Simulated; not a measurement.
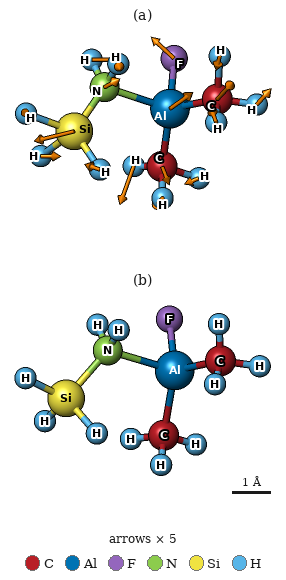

The structure of C2H11AlFNSi before (top) and after (bottom) a relaxation, at one scale. The orange arrows give the displacements, 5 times their true length.

Style: ball-and-stick. Shown from a free direction.

These are results of RKS HSE06/def2-SVPD, not measurements.

Input
```yaml
crystal:
  periodic: [false, false, false]
  atoms:
    - {symbol: C, position_ang: [-0.366760, -0.616512, 1.985611]}
    - {symbol: Al, position_ang: [0.632817, -0.288131, 0.591767]}
    - {symbol: C, position_ang: [0.951564, -1.513317, -0.700690]}
    - {symbol: F, position_ang: [2.185001, 0.323008, 1.228568]}
    - {symbol: N, position_ang: [0.142182, 1.437818, -0.259640]}
    - {symbol: Si, position_ang: [-0.873531, 1.258715, -1.458919]}
    - {symbol: H, position_ang: [-0.611337, 0.358336, 2.877551]}
    - {symbol: H, position_ang: [-0.284661, -1.432872, 2.688504]}
    - {symbol: H, position_ang: [-1.671371, -0.755344, 1.843765]}
    - {symbol: H, position_ang: [1.440323, -2.535607, -0.265320]}
    - {symbol: H, position_ang: [1.667480, -1.214830, -1.452362]}
    - {symbol: H, position_ang: [-0.200403, -1.909443, -0.999205]}
    - {symbol: H, position_ang: [-0.405053, 1.864323, 0.576262]}
    - {symbol: H, position_ang: [0.951361, 2.044453, -0.222587]}
    - {symbol: H, position_ang: [-1.365592, 2.605825, -2.023359]}
    - {symbol: H, position_ang: [0.166674, 1.004060, -2.852007]}
    - {symbol: H, position_ang: [-1.915746, 0.257018, -1.375628]}
basis:
  gaussian: {orbitals: def2-SVPD}
hamiltonian: {xc: {name: HSE06}}
relax: {f_tol: 0.001, max_steps: 3}
```

Command:
```bash
dft run in.yaml --threads 4 --pin off --events-out ev --progress --plain --max-ram 11315MiB
```

Question: Describe what moved and what it gained.

Answer: The relaxation stopped without meeting its thresholds, so the last structure isn't shown to be converged. The input was poor on purpose: steps. The energy falls by 101.5 kcal/mol in 2 geometry steps. Largest force component: 10 eV/Å at the start, 1.3 eV/Å at the end. The largest moves after the best rigid fit, 0.25 Å, are those of C1 and Si6. By element the largest moves are C 0.25 Å, Si 0.25 Å, H 0.25 Å, Al 0.18 Å, F 0.17 Å, N 0.13 Å. Among the contacts that change: Si6–H16 1.757 → 1.463 Å, C1–H7 1.344 → 1.067 Å, C1–H9 1.320 → 1.065 Å, C1–Al2 1.746 → 1.941 Å. Among the angles between lasting bonds that change: H15–Si6–H16 91.5° → 109.5°, H7–C1–H9 88.2° → 104.2°, Al2–C1–H8 128.2° → 112.4°. Cost: 7.5 s on 4 threads of AMD EPYC 9R45 96-Core, with other jobs on the host.
